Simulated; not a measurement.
# Converging the field response of a SrTiO3 (001), SrO faces film

Aim: a convergence study of the equivalent conductor thickness of a SrTiO3 (001), SrO faces film, with the cost of each setting.

Calculated with an electronic-structure code; plane-wave DFT, PBE, built-in PAW, in the first sound run; inputs show where later runs differ.

### 1. The structure

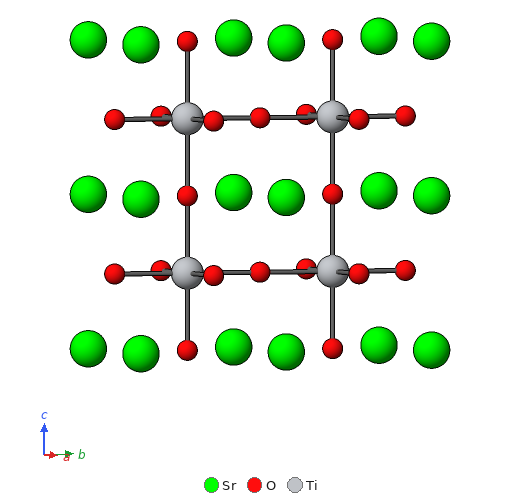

The cell as given, from the side, with the c axis up (strontium green, oxygen red, titanium light grey). 1×2×1 cells are drawn. Some periodic images of atoms are drawn too.

The cell holds 12 atoms: 3 Sr, 7 O and 2 Ti. Cell: a = 3.905 Å, b = 3.905 Å, c = 25.810 Å, α = 90.0°, β = 90.0°, γ = 90.0°. It derives from SrTiO3 (perovskite SrTiO3). Vacuum lies along c.

### 2. Run, setting first choice

The first choice: the default cutoff of 420 eV, a 8×8×1 mesh, 18 Å of vacuum, 0.1 V/Å and a tight threshold. Each later run changes one input against this one; other functionals and files bring their own cutoffs.

The input, input.yaml:

```yaml
crystal:
  lattice:
    - [3.905, 0.0, 0.0]
    - [0.0, 3.905, 0.0]
    - [0.0, 0.0, 25.81]
  atoms:
    - { symbol: Sr, position: [0.0, 0.0, 0.3487020535] }
    - { symbol: O, position: [0.5, 0.5, 0.3487020535] }
    - { symbol: Ti, position: [0.5, 0.5, 0.4243510267] }
    - { symbol: O, position: [0.0, 0.5, 0.4243510267] }
    - { symbol: O, position: [0.5, 0.0, 0.4243510267] }
    - { symbol: Sr, position: [0.0, 0.0, 0.5] }
    - { symbol: O, position: [0.5, 0.5, 0.5] }
    - { symbol: Ti, position: [0.5, 0.5, 0.5756489733] }
    - { symbol: O, position: [0.0, 0.5, 0.5756489733] }
    - { symbol: O, position: [0.5, 0.0, 0.5756489733] }
    - { symbol: Sr, position: [0.0, 0.0, 0.6512979465] }
    - { symbol: O, position: [0.5, 0.5, 0.6512979465] }
kpoints:
  mp_grid: { grid: [8, 8, 1] }
hamiltonian:
  xc: pbe
scf:
  occupations: { method: fixed }
  convergence: { dr2_threshold: 1.0e-10 }
efield:
  axis: 3
  dipole_correction: true
  ramp_position: 0.97
  ramp_width: 0.06
  amplitude: 0.1
output:
  write_potential: true
  write_density: true
  volumetric_format: npy
```

Launch:

```console
dft run input.yaml --threads 4 --pin off --max-ram 6144MiB --backend cpu --events-out ev --progress --plain --runs-dir out
```

Numbers of over 12 decimals in the logs are rounded to 6 here.

Log:

```text
Engine: dft, aarch64-unknown-linux-gnu
Pseudopotentials: kind: paw
Pseudopotential: Sr, paw, valence charge 10, recommended cutoff 420 eV (normal), Sr.paw
Pseudopotential: O, paw, valence charge 6, recommended cutoff 420 eV (normal), O.paw
Pseudopotential: Ti, paw, valence charge 12, recommended cutoff 420 eV (normal), Ti.paw
Functional definition: PBE
  parameter kappa = 0.804
  parameter beta = 0.066725
  exchange = pbe_x(kappa = kappa, mu = beta*pi^2/3)
  correlation = pbe_c(beta = beta)
Crystal: 12 atoms, lattice volume = 393.577 Å³
Basis set: ecut = 420 eV, 7751 PW (Γ)
Bands: 60, of which v1, the nominal top of the filled ones, is band 48 counted from 1 (47 counted from 0)
Symmetry: 8 space group operations
k-points: 15 of 64
Non-local potential: Sr, projectors of the file, l = 0: 3, l = 1: 2, l = 2: 2
Non-local potential: O, projectors of the file, l = 0: 2, l = 1: 2, l = 2: 1
Non-local potential: Ti, projectors of the file, l = 0: 3, l = 1: 2, l = 2: 3, l = 3: 1
PAW form: soft (Blöchl's): semilocal exchange-correlation on the pseudo side does not see the compensation charge
PAW one-centre angular grid: Sr, 110 points (default); XC on 64 Gauss nodes
PAW one-centre angular grid: O, 110 points (default); XC on 64 Gauss nodes
PAW one-centre angular grid: Ti, 590 points (default); XC on 64 Gauss nodes
Initial density: superposition of atomic densities (neutral atoms: chi_scale 0, normalization atom, screened)
Initial wavefunctions: pseudopotential atomic-orbital guess
Functional: x = pbe(κ = 0.804, μ = 0.219515), c = pbe(β = 0.066725)
SCF iter   1: F=—  HF=-19639.598335 eV  |F-HF|=—  |Δ(HF+E_count)|=         —  Δρ=1.15e-1  dr2=6.16e1  ethr=3.10e-3  p=0.096 e·Å  D=4.42e-2 V/Å  ΔV_dip=-1.14 eV  dr2_dipole=1.92e-3  V_vac-E_F(+/−)=13.32/12.10 eV  ⟨swp⟩=5.9  Hψ=3571  notcnv=0  defer=122
efield: sawtooth ramp at fractional position 0.9700 (set: `efield.ramp_position`, or a place that a band, a saddle search or an elastic batch's reference lends), width 0.0600; the density the first Hamiltonian is built on has a dipole p = 0.096 e·Å; the dipole correction subtracts the counter field D = 4.42e-2 V/Å, which shifts the + side's vacuum level by -1.14 eV against the − side's; the planar-averaged density in the ramp window peaks in size at 1.7e-6 e/Å³
preconditioner: auto → Resta (q_TF=auto, 2.157 Å⁻¹)  ε∞=2.1  [insulator: Δε(μ)=5.530 eV  Ē_g=15.031 eV  n_scr=60 (ndim 8)  ℏωp=16.1 eV  f_vac=0.530  ε∞_Penn≈2.1  vacuum switching on, ρ_ref=1.6e-2 e/Å³]
SCF iter   2: F=—  HF=-19627.848340 eV  |F-HF|=—  |Δ(HF+E_count)|=    1.17e1  Δρ=1.02e-1  dr2=4.45e1  ethr=3.10e-3  p=0.071 e·Å  D=3.24e-2 V/Å  ΔV_dip=-0.84 eV  dr2_dipole=1.41e-2  V_vac-E_F(+/−)=5.95/4.43 eV  ⟨swp⟩=4.4  Hψ=2352  notcnv=0  defer=122  κ⁻¹=1.0e0(r=1)
SCF iter   3: F=—  HF=-19623.600696 eV  |F-HF|=—  |Δ(HF+E_count)|=    4.25e0  Δρ=3.06e-2  dr2=5.36e0  ethr=3.10e-3  p=0.104 e·Å  D=4.77e-2 V/Å  ΔV_dip=-1.23 eV  dr2_dipole=5.23e-3  V_vac-E_F(+/−)=4.83/3.70 eV  ⟨swp⟩=4.9  Hψ=2197  notcnv=0  defer=142  κ⁻¹=3.8e-2(r=2)
SCF iter   4: F=—  HF=-19622.530698 eV  |F-HF|=—  |Δ(HF+E_count)|=    1.07e0  Δρ=1.41e-2  dr2=9.53e-1  ethr=3.10e-3  p=0.082 e·Å  D=3.77e-2 V/Å  ΔV_dip=-0.97 eV  dr2_dipole=2.86e-4  V_vac-E_F(+/−)=4.55/3.17 eV  ⟨swp⟩=3.8  Hψ=1652  notcnv=0  defer=133  κ⁻¹=2.2e-3(r=3)
SCF iter   5: F=—  HF=-19622.373732 eV  |F-HF|=—  |Δ(HF+E_count)|=   1.57e-1  Δρ=5.75e-3  dr2=1.33e-1  ethr=9.93e-4  p=0.076 e·Å  D=3.51e-2 V/Å  ΔV_dip=-0.91 eV  dr2_dipole=4.12e-6  V_vac-E_F(+/−)=3.92/2.47 eV  ⟨swp⟩=3.5  Hψ=1406  notcnv=0  defer=134  κ⁻¹=1.6e-3(r=4)
SCF iter   6: F=—  HF=-19622.372493 eV  |F-HF|=—  |Δ(HF+E_count)|=   1.24e-3  Δρ=3.36e-3  dr2=6.43e-2  ethr=1.38e-4  p=0.074 e·Å  D=3.42e-2 V/Å  ΔV_dip=-0.88 eV  dr2_dipole=1.04e-4  V_vac-E_F(+/−)=3.74/2.27 eV  ⟨swp⟩=3.3  Hψ=1362  notcnv=0  defer=147  κ⁻¹=5.1e-5(r=5)
SCF iter   7: F=—  HF=-19622.364710 eV  |F-HF|=—  |Δ(HF+E_count)|=   7.78e-3  Δρ=6.42e-4  dr2=1.94e-3  ethr=6.70e-5  p=0.079 e·Å  D=3.62e-2 V/Å  ΔV_dip=-0.93 eV  dr2_dipole=1.25e-6  V_vac-E_F(+/−)=3.57/2.14 eV  ⟨swp⟩=4.2  Hψ=1548  notcnv=0  defer=144  κ⁻¹=5.6e-6(r=6)
SCF iter   8: F=—  HF=-19622.365262 eV  |F-HF|=—  |Δ(HF+E_count)|=   5.52e-4  Δρ=5.78e-4  dr2=1.78e-3  ethr=2.02e-6  p=0.079 e·Å  D=3.63e-2 V/Å  ΔV_dip=-0.94 eV  dr2_dipole=2.86e-6  V_vac-E_F(+/−)=3.60/2.18 eV  ⟨swp⟩=3.3  Hψ=1416  notcnv=0  defer=150  κ⁻¹=1.6e-6(r=7)
SCF iter   9: F=—  HF=-19622.365079 eV  |F-HF|=—  |Δ(HF+E_count)|=   1.83e-4  Δρ=1.52e-4  dr2=9.53e-5  ethr=1.86e-6  p=0.079 e·Å  D=3.61e-2 V/Å  ΔV_dip=-0.93 eV  dr2_dipole=3.36e-8  V_vac-E_F(+/−)=3.62/2.19 eV  ⟨swp⟩=2.3  Hψ=1171  notcnv=0  defer=150  κ⁻¹=3.0e-7(r=8)
SCF iter  10: F=—  HF=-19622.365080 eV  |F-HF|=—  |Δ(HF+E_count)|=   9.74e-7  Δρ=9.57e-5  dr2=6.65e-5  ethr=9.92e-8  p=0.078 e·Å  D=3.61e-2 V/Å  ΔV_dip=-0.93 eV  dr2_dipole=3.38e-7  V_vac-E_F(+/−)=3.61/2.18 eV  ⟨swp⟩=2.0  Hψ=1580  notcnv=0  defer=150  κ⁻¹=8.9e-8(r=8)
SCF iter  11: F=—  HF=-19622.365072 eV  |F-HF|=—  |Δ(HF+E_count)|=   8.27e-6  Δρ=2.51e-5  dr2=3.49e-6  ethr=6.93e-8  p=0.079 e·Å  D=3.62e-2 V/Å  ΔV_dip=-0.93 eV  dr2_dipole=3.57e-8  V_vac-E_F(+/−)=3.61/2.18 eV  ⟨swp⟩=1.9  Hψ=1119  notcnv=0  defer=124  κ⁻¹=1.1e-6(r=8)
SCF iter  12: F=—  HF=-19622.365341 eV  |F-HF|=—  |Δ(HF+E_count)|=   2.69e-4  Δρ=2.07e-5  dr2=2.47e-6  ethr=3.64e-9  p=0.079 e·Å  D=3.61e-2 V/Å  ΔV_dip=-0.93 eV  dr2_dipole=9.23e-12  V_vac-E_F(+/−)=3.61/2.18 eV  ⟨swp⟩=2.1  Hψ=1534  notcnv=0  defer=117  κ⁻¹=7.4e-7(r=8)
SCF iter  13: F=—  HF=-19622.365341 eV  |F-HF|=—  |Δ(HF+E_count)|=   2.31e-7  Δρ=3.41e-6  dr2=2.89e-8  ethr=2.58e-9  p=0.079 e·Å  D=3.61e-2 V/Å  ΔV_dip=-0.93 eV  dr2_dipole=2.34e-10  V_vac-E_F(+/−)=3.61/2.18 eV  ⟨swp⟩=2.0  Hψ=1145  notcnv=0  defer=116  κ⁻¹=3.4e-7(r=8)
SCF iter  14: F=—  HF=-19622.365341 eV  |F-HF|=—  |Δ(HF+E_count)|=   2.94e-8  Δρ=1.60e-6  dr2=7.92e-9  ethr=3.01e-11  p=0.079 e·Å  D=3.61e-2 V/Å  ΔV_dip=-0.93 eV  dr2_dipole=4.50e-11  V_vac-E_F(+/−)=3.61/2.18 eV  ⟨swp⟩=2.3  Hψ=1401  notcnv=0  defer=116  κ⁻¹=2.8e-7(r=8)
SCF iter  15: F=—  HF=-19622.365341 eV  |F-HF|=—  |Δ(HF+E_count)|=   4.21e-9  Δρ=6.38e-7  dr2=9.16e-10  ethr=8.25e-12  p=0.079 e·Å  D=3.61e-2 V/Å  ΔV_dip=-0.93 eV  dr2_dipole=5.09e-12  V_vac-E_F(+/−)=3.61/2.18 eV  ⟨swp⟩=2.0  Hψ=1321  notcnv=0  defer=116  κ⁻¹=6.8e-7(r=8)
SCF iter  16: F=—  HF=-19622.365341 eV  |F-HF|=—  |Δ(HF+E_count)|=  8.84e-10  Δρ=2.66e-7  dr2=1.77e-10  ethr=1.00e-12  p=0.079 e·Å  D=3.61e-2 V/Å  ΔV_dip=-0.93 eV  dr2_dipole=3.72e-12  V_vac-E_F(+/−)=3.61/2.18 eV  ⟨swp⟩=2.0  Hψ=1345  notcnv=0  defer=116  κ⁻¹=4.0e-7(r=8)
SCF iter  17: F=-19622.365341 eV  HF=-19622.365341 eV  |F-HF|=2.55e-11  |Δ(HF+E_count)|=  1.13e-10  Δρ=7.93e-8  dr2=2.17e-11  ethr=1.00e-12  p=0.079 e·Å  D=3.61e-2 V/Å  ΔV_dip=-0.93 eV  dr2_dipole=1.46e-13  V_vac-E_F(+/−)=3.61/2.18 eV  ⟨swp⟩=21.8  Hψ=4943  notcnv=0
SCF 1 converged in 17 iterations: F = -19622.365341 eV  dr2 = 2.17e-11
  greatest PAW one-centre occupation: 0.999 electrons in one spin orbital (limit 2), on the Ti atom at site 2 (counted from 0), in its partial waves of l = 0
WARN: The output density's exchange-correlation potential varies sharply where the density is thin. Do not read a vacuum level from v_tot or v_xc, or from such a field of the output density. On a cell that repeats whose density bears no net charge and no dipole along the vacuum's axis use v_es (v_loc + v_h of the components); under efield.dipole_correction with no amplitude use v_es + v_field, which holds any externa [...]
SCF converged after 17 iterations
Stability not checked: this state was not tested for a lower state beside it, because the mixer in use, unlike msr1, does not test its closes by its own steps (another_mixer; see scf.mixing.algorithm and scf.lower_state_search)
Free energy (F): -19622.365341 eV
Harris-Foulkes:  -19622.365341 eV  (|F-HF|=2.55e-11)
Internal energy: -19622.365341 eV  (E = F + TS)
E sigma→0 (E₀):  -19622.365341 eV
Fermi energy:    2.004653 eV
Dipole field:    D = 0.036147 V/Å  (p = 0.078622 e·Å, saw-weighted, corrected)
Work function:   not extracted (applied field tilts the vacuum); planar V_es + V_field profile in the machine report
Levels:          The Fermi level and band energies are counted from a zero that moves with the ramp; work functions are not
--- Per-component energies (eV) ---
  E_band       = -1215.983755
  E_kinetic    = 2510.902612
  E_local      = -102567.175951  (includes V_loc(G=0)·N_el)
  E_nonlocal   = 944.965533
  E_hartree    = 49999.507399
  E_xc         = -1239.543900
  E_vxc        = -1399.881556  (∫ρ·V_xc dr)
  E_paw        = -11279.190239  (= ΣΔE_a)
  E_vpaw       = -703.822166  (= ΣTr[D̂ρ^β])
  E_aug_tail   = 0.017453  (compensation charges beyond the density's cutoff)
  E_efield     = -0.006441  (sawtooth field / dipole correction)
  E_vefield    = -0.005020  (∫n·V_field dr)
  E_ewald      = 42008.158192
  E_smearing   = -0.000000  (= −TS)
  E_closure    = 0.000000  (closes the sum)
  Σ components = -19622.365341   (vs F -19622.365341, Δ=0.00e0)
--- Band table (eV; the first three rows and the last of 15) ---
  k-point 0: bands = [... 44 lower, 1.4405, 1.4405, 1.7152, 1.7152, 3.7339, 4.0389, 4.1427, 4.1863, ... 8 higher]
  k-point 1: bands = [... 44 lower, 1.2963, 1.2970, 1.5867, 1.6304, 3.8654, 4.3036, 4.3706, 4.4556, ... 8 higher]
  k-point 2: bands = [... 44 lower, 1.1010, 1.4806, 1.5303, 1.6339, 4.2639, 4.6840, 4.6957, 5.0546, ... 8 higher]
  k-point 14: bands = [... 44 lower, 1.8511, 1.8511, 1.9311, 2.0047, 6.0872, 6.0872, 6.3704, 6.3704, ... 8 higher]
```

It took 15 s on 4 threads of Arm Neoverse V2, shared host; peak memory 0.98 GiB; 59 s of CPU time.

The column dr2 measures how far the density is from self-consistency, as an energy; F and HF (Harris–Foulkes) agree once it is small.

This step gave:

```yaml
gap_on_the_k_mesh: 1.729 eV
dipole_along_the_normal: 0.07862 e·Å
equivalent_conductor_thickness_p_eps_0ae: 9.330 Å
```

Running mean over 3.905 Å of the planar mean, with the applied field; the ramp of the sawtooth is left out. Electron's electrostatic potential energy less the highest filled level against z:

| z (Å) | electron's electrostatic potential energy less the highest filled level (eV) |
| --- | --- |
| 4 | 2.50 |
| 6 | 2.54 |
| 8 | -2.42 |
| 10 | -6.21 |
| 12 | -6.05 |
| 14 | -6.02 |
| 16 | -6.07 |
| 18 | -2.07 |
| 20 | 3.08 |
| 22 | 3.37 |

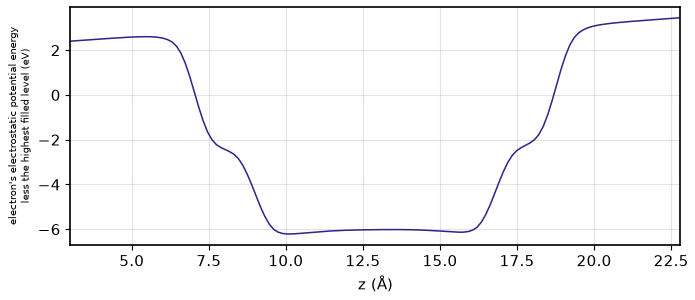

Electron's electrostatic potential energy less the highest filled level, plotted against z.

The dipole corresponds to a conductor 9.330 Å thick.

### 3. Single point, box 25.8 Å

input.yaml: that of step 2 with these lines changed.

```diff
@@ -31,2 +31,4 @@
   amplitude: 0.1
+basis:
+  ecutwfc: "250 eV"
 output:
```

Log:

```text
Warning: basis.ecutwfc = 250 eV is below the records' recommended 420 eV, and the density's cutoff is lower with it unless basis.ecutrho_ratio is high enough to keep the records' density cutoff: compare with a run at a higher cutoff
[...]
k-point 0: bands = [... 44 lower, 1.4023, 1.4023, 1.6479, 1.6479, 3.6649, 4.0205, 4.1204, 4.1353, ... 8 higher]
  k-point 1: bands = [... 44 lower, 1.2583, 1.2746, 1.5409, 1.5841, 3.7974, 4.2521, 4.3474, 4.4427, ... 8 higher]
  k-point 2: bands = [... 44 lower, 1.0682, 1.4506, 1.4725, 1.5868, 4.2028, 4.6378, 4.6621, 5.0129, ... 8 higher]
  k-point 14: bands = [... 44 lower, 1.7366, 1.7366, 1.8285, 1.8882, 6.0295, 6.0295, 6.3078, 6.3264, ... 8 higher]
[key lines of the parts left out:]
SCF converged after 16 iterations
Free energy (F): -19608.060378 eV
Fermi energy:    1.888188 eV
Dipole field:    D = 0.036203 V/Å  (p = 0.078743 e·Å, saw-weighted, corrected)
```

The job ended after 6.5 s (4 threads; peak memory 0.6 GiB).

The dipole corresponds to a conductor 9.344 Å thick, +0.15 % from the first choice, at 0.42 times its CPU time.

### 4. Run, box 25.8 Å

input.yaml: that of step 3 with these lines changed.

```diff
@@ -32,3 +32,3 @@
 basis:
-  ecutwfc: "250 eV"
+  ecutwfc: "330 eV"
 output:
```

Log:

```text
[...]
Crystal: 12 atoms, lattice volume = 393.577 Å³
Basis set: ecut = 330 eV, 5329 PW (Γ)
Bands: 60, of which v1, the nominal top of the filled ones, is band 48 counted from 1 (47 counted from 0)
Symmetry: 8 space group operations
k-points: 15 of 64
[...]
k-point 0: bands = [... 44 lower, 1.4412, 1.4412, 1.7247, 1.7247, 3.7152, 4.0268, 4.1293, 4.1727, ... 8 higher]
  k-point 1: bands = [... 44 lower, 1.2970, 1.3018, 1.5922, 1.6388, 3.8472, 4.2901, 4.3563, 4.4397, ... 8 higher]
  k-point 2: bands = [... 44 lower, 1.0955, 1.4828, 1.5309, 1.6384, 4.2466, 4.6705, 4.6806, 5.0376, ... 8 higher]
  k-point 14: bands = [... 44 lower, 1.8491, 1.8491, 1.9294, 2.0004, 6.0707, 6.0707, 6.3567, 6.3567, ... 8 higher]
[key lines of the parts left out:]
SCF converged after 17 iterations
Free energy (F): -19621.017711 eV
Fermi energy:    2.000420 eV
Dipole field:    D = 0.036207 V/Å  (p = 0.078753 e·Å, saw-weighted, corrected)
```

The job ended after 9.3 s (4 threads; peak memory 0.77 GiB).

The dipole corresponds to a conductor 9.345 Å thick, +0.17 % from the first choice, at 0.61 times its CPU time.

### 5. Run, box 25.8 Å (run 2)

input.yaml: that of step 4 with these lines changed.

```diff
@@ -32,3 +32,3 @@
 basis:
-  ecutwfc: "330 eV"
+  ecutwfc: "600 eV"
 output:
```

Log:

```text
[...]
Crystal: 12 atoms, lattice volume = 393.577 Å³
Basis set: ecut = 600 eV, 13111 PW (Γ)
Bands: 60, of which v1, the nominal top of the filled ones, is band 48 counted from 1 (47 counted from 0)
Symmetry: 8 space group operations
k-points: 15 of 64
[...]
k-point 0: bands = [... 44 lower, 1.4410, 1.4410, 1.7154, 1.7154, 3.7320, 4.0389, 4.1427, 4.1848, ... 8 higher]
  k-point 1: bands = [... 44 lower, 1.2967, 1.2972, 1.5868, 1.6306, 3.8635, 4.3023, 4.3705, 4.4555, ... 8 higher]
  k-point 2: bands = [... 44 lower, 1.1012, 1.4809, 1.5303, 1.6340, 4.2621, 4.6827, 4.6956, 5.0546, ... 8 higher]
  k-point 14: bands = [... 44 lower, 1.8509, 1.8509, 1.9311, 2.0046, 6.0871, 6.0871, 6.3703, 6.3703, ... 8 higher]
[key lines of the parts left out:]
SCF converged after 17 iterations
Free energy (F): -19622.407405 eV
Fermi energy:    2.004565 eV
Dipole field:    D = 0.036153 V/Å  (p = 0.078635 e·Å, saw-weighted, corrected)
```

Elapsed: 24 s, on 4 threads; peak memory 1.5 GiB.

The dipole corresponds to a conductor 9.331 Å thick, +0.02 % from the first choice, at 1.6 times its CPU time.

### 6. Single point, box 25.8 Å (run 2)

input.yaml: that of step 5 with these lines changed.

```diff
@@ -19,3 +19,3 @@
 kpoints:
-  mp_grid: { grid: [8, 8, 1] }
+  mp_grid: { grid: [1, 1, 1] }
 hamiltonian:
@@ -31,4 +31,2 @@
   amplitude: 0.1
-basis:
-  ecutwfc: "600 eV"
 output:
```

Log:

```text
[...]
Crystal: 12 atoms, lattice volume = 393.577 Å³
Basis set: ecut = 420 eV, 7751 PW (Γ)
Bands: 60, of which v1, the nominal top of the filled ones, is band 48 counted from 1 (47 counted from 0)
Symmetry: 8 space group operations
k-points: 1
[...]
Internal energy: -19602.554110 eV  (E = F + TS)
E sigma→0 (E₀):  -19602.554110 eV
Fermi energy:    2.498142 eV
Dipole field:    D = 0.045515 V/Å  (p = 0.098997 e·Å, saw-weighted, corrected)
Work function:   not extracted (applied field tilts the vacuum); planar V_es + V_field profile in the machine report
[...]
--- Band table (eV) ---
  k-point 0: bands = [... 44 lower, 2.3561, 2.3561, 2.4981, 2.4981, 2.6782, 2.7320, 3.4133, 3.4133, ... 8 higher]
[key lines of the parts left out:]
SCF converged after 21 iterations
Free energy (F): -19602.554110 eV
```

The job ended after 1.4 s (4 threads; peak memory 0.4 GiB; 4.5 s of CPU time).

The dipole corresponds to a conductor 11.747 Å thick, +25.92 % from the first choice, at 0.075 times its CPU time.

### 7. Run, box 25.8 Å (run 3)

input.yaml: that of step 6 with these lines changed.

```diff
@@ -19,3 +19,3 @@
 kpoints:
-  mp_grid: { grid: [1, 1, 1] }
+  mp_grid: { grid: [2, 2, 1] }
 hamiltonian:
```

Log:

```text
[...]
Crystal: 12 atoms, lattice volume = 393.577 Å³
Basis set: ecut = 420 eV, 7751 PW (Γ)
Bands: 60, of which v1, the nominal top of the filled ones, is band 48 counted from 1 (47 counted from 0)
Symmetry: 8 space group operations
k-points: 3 of 4
[...]
Work function:   not extracted (applied field tilts the vacuum); planar V_es + V_field profile in the machine report
[...]
--- Band table (eV) ---
  k-point 0: bands = [... 44 lower, 1.5184, 1.5184, 1.7623, 1.7623, 3.7145, 3.9154, 4.0123, 4.1468, ... 8 higher]
  k-point 1: bands = [... 44 lower, 1.1685, 1.3367, 1.4139, 1.8636, 4.6434, 5.5001, 5.5124, 5.7511, ... 8 higher]
  k-point 2: bands = [... 44 lower, 1.8481, 1.8481, 2.0362, 2.1056, 5.9866, 5.9866, 6.2595, 6.2692, ... 8 higher]
[key lines of the parts left out:]
SCF converged after 17 iterations
Free energy (F): -19621.577979 eV
Fermi energy:    2.105635 eV
Dipole field:    D = 0.037342 V/Å  (p = 0.081221 e·Å, saw-weighted, corrected)
```

Run time: 2.2 s. Hardware: 4 threads; peak memory 0.64 GiB; 8 s of CPU time.

The dipole corresponds to a conductor 9.638 Å thick, +3.31 % from the first choice, at 0.13 times its CPU time.

### 8. Run, box 25.8 Å (run 4)

input.yaml: that of step 7 with these lines changed.

```diff
@@ -19,3 +19,3 @@
 kpoints:
-  mp_grid: { grid: [2, 2, 1] }
+  mp_grid: { grid: [4, 4, 1] }
 hamiltonian:
```

Log:

```text
[...]
Crystal: 12 atoms, lattice volume = 393.577 Å³
Basis set: ecut = 420 eV, 7751 PW (Γ)
Bands: 60, of which v1, the nominal top of the filled ones, is band 48 counted from 1 (47 counted from 0)
Symmetry: 8 space group operations
k-points: 6 of 16
[...]
k-point 0: bands = [... 44 lower, 1.4462, 1.4462, 1.7196, 1.7196, 3.7336, 4.0338, 4.1372, 4.1856, ... 8 higher]
  k-point 1: bands = [... 44 lower, 1.1031, 1.4840, 1.5332, 1.6354, 4.2635, 4.6830, 4.6910, 5.0506, ... 8 higher]
  k-point 2: bands = [... 44 lower, 1.1884, 1.3207, 1.4355, 1.8569, 4.7649, 5.5427, 5.6222, 5.8156, ... 8 higher]
  k-point 5: bands = [... 44 lower, 1.8538, 1.8538, 1.9382, 2.0114, 6.0834, 6.0834, 6.3667, 6.3667, ... 8 higher]
[key lines of the parts left out:]
SCF converged after 17 iterations
Free energy (F): -19622.345727 eV
Fermi energy:    2.011423 eV
Dipole field:    D = 0.036156 V/Å  (p = 0.078642 e·Å, saw-weighted, corrected)
```

Run time: 5.8 s. Hardware: 4 threads; peak memory 0.73 GiB.

The dipole corresponds to a conductor 9.332 Å thick, +0.02 % from the first choice, at 0.37 times its CPU time.

(Part 1 of 3 ends here.)

[Logs are printed without paths, hosts, clocks, repeated set-up lines and the standing remarks that a program may print on its own settings, such as how far it seeks lower states.]

[Hosts, paths, dates, database ids (printed as entryN), source tags and the programs' standing remarks are cut or masked in the printed files.]

[Maps of the electrostatic potential energy from the program leave out the sawtooth potential of an applied field or a dipole correction, so their vacuum need not be flat; planar profiles and work functions include it.]
